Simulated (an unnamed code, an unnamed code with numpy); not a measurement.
## Ge: Seebeck coefficient, 300 K against p-type doping, fitted and tested on a withheld row

System: Ge, 2 Ge in the cell, space group Fd-3m. Cell as run: a = 4.011, b = 4.011, c = 4.011 Å, angles 60.0, 60.0, 60.0°, 2 atoms. From the study “Band extrema and thermoelectric coefficients of Ge”.

Method: DFT r2SCAN, scalar-relativistic, plane waves, PAW; PAW set soft_1 (unnamed code). Settings shared by all rows: cutoff 500 eV. The valence top is 3-fold degenerate, so holes have several branches whose masses depend on direction. Spin–orbit coupling, left out here, would split a branch off, which lowers the hole density of states and the p-type Seebeck coefficient. At 300 K and 1e18 cm⁻³ the holes give a Lorenz number of 2.38e-8 V²/K², against 1.86e-8 for one parabolic band: non-parabolic or further bands raise it, and so does an edge that the interpolation resolves poorly, so the value is rough. Semilocal functionals usually give gaps that are too small, and light masses that are too light along with them. Spin–orbit coupling is left out, which can shift and split bands of the heavier elements.

Boltzmann transport in rigid bands with a constant relaxation time, without phonon drag. Mean of the diagonal.

The table, with one value held back:

| p-type doping (cm⁻³) | Seebeck coefficient, 300 K (μV/K) |
| --- | --- |
| 1.000e17 | ? |
| 1.000e18 | 471.9 |
| 3.000e18 | 378.7 |
| 1.000e19 | 280.3 |
| 3.000e19 | 201.1 |
| 1.000e20 | 124.0 |
| 3.000e20 | 55.6 |
| 1.000e21 | 23.5 |

Choose a law, fit it, and give the withheld Seebeck coefficient, 300 K (p-type doping = 1.000e17 cm⁻³).

**Law.** For a non-degenerate semiconductor the Seebeck coefficient moves by (k/e) ln 10 = 198 μV/K for each decade of carriers, a straight line in log10 n. Only rows with |S| over 200 μV/K (a picked bound, near the onset of degeneracy) and past any maximum of |S| are used. In symbols, S = c0 + c1 log10 n, with Seebeck coefficient, 300 K in μV/K.

**Fit.** Least squares on 4 rows: the means are 18.7385 for log10 n and 333 for the value; the sums about the means are Sxx = 1.22753 and Sxy = -225.717. So c1 = Sxy/Sxx = -183.879 and c0 = 333 − c1 × 18.7385 = 3778.63.

| p-type doping (cm⁻³) | log10 n | computed | fit | computed − fit |
| --- | --- | --- | --- | --- |
| 1.000e18 | 18 | 471.9 | 468.81 | 3.09 |
| 3.000e18 | 18.477 | 378.7 | 381.10 | -2.40 |
| 1.000e19 | 19 | 280.3 | 284.93 | -4.63 |
| 3.000e19 | 19.477 | 201.1 | 197.22 | 3.88 |

The slope is -184 μV/K a decade, 93 % of the non-degenerate 198.

**Prediction.** At p-type doping = 1.000e17 cm⁻³, log10 n = 17, so the law predicts 652.69 μV/K. The computed value is 664.7 μV/K, 12.01 above the prediction (1.8 % of it). The row lies beyond the fitted rows, so this is an extrapolation. The miss is 3.3 times the rms residual of the fit, 3.60.

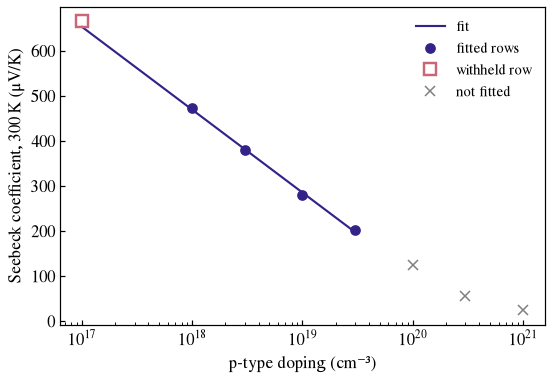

The rows, the fitted law and the withheld row.

Wall times in the study that this comes from, which may hold more runs than are used here (unnamed code, r2SCAN, Ge, 2 atoms, cutoff 500 eV), all on 4 threads of Arm Neoverse V2, shared host:

| run | k-mesh | dense mesh | runs | wall time |
| --- | --- | --- | --- | --- |
| SCF | 6×6×6 | – | 1 | 1.7 s |
| cell relaxation | 10×10×10 | – | 2 | 2.4 to 4.1 s each |
| SCF, dense-mesh levels and bands, from a saved state | 10×10×10 | 18×18×18 | 1 | 3.2 s |
| SCF and states at listed k-points, from a saved state | 10×10×10 | – | 3 | 1.2 to 2.9 s each |

Each time is that of one step. Some steps read the files of earlier runs, which need not all be listed here.

[Hosts, paths, dates, database ids (printed as entryN), source tags and the programs' standing remarks are cut or masked in the printed files.]
